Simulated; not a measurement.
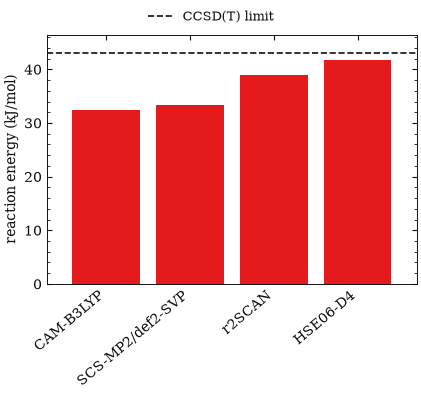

Electronic reaction energy of C₂H₅FZn (C[CH2][Zn][F]) + CHF₃O (OC(F)(F)F) → C₃H₅F₃O (CCOC(F)(F)F) + ZnHF ([F][ZnH]) (SMILES in brackets) at several levels (functionals in def2-TZVPP unless a basis is named), isolated molecules at PBE0-D4 triple-zeta geometries, minima by their frequencies, no zero-point or thermal terms. The line is frozen-core CCSD(T) at the basis limit (MP2 extrapolated from triple and quadruple zeta, plus CCSD(T) less MP2 in a smaller set). Choice of cores on heavy atoms: Zn/Cu 3s3p. No dispersion term is added to CAM-B3LYP and r2SCAN. The distance of SCS-MP2/def2-SVP to the limit includes basis error. The limit lies 4.3 kJ/mol from CCSD(T)/def2-TZVPP, so the line itself is uncertain by a part of that.

Which level comes closest to the line (CCSD(T) limit), and which misses most?

Answer. Closest HSE06-D4 (41.7 kJ/mol), against 43.0 kJ/mol; farthest CAM-B3LYP (32.3 kJ/mol).

Give the values.

Answer.
```
           level  kJ/mol  less CCSD(T) limit
       CAM-B3LYP    32.3               −10.7
SCS-MP2/def2-SVP    33.4                −9.6
          r2SCAN    39.0                −4.0
        HSE06-D4    41.7                −1.3
   CCSD(T) limit    43.0                 0.0
```

Caveats: no scalar relativity up to krypton; one conformer of each flexible molecule.
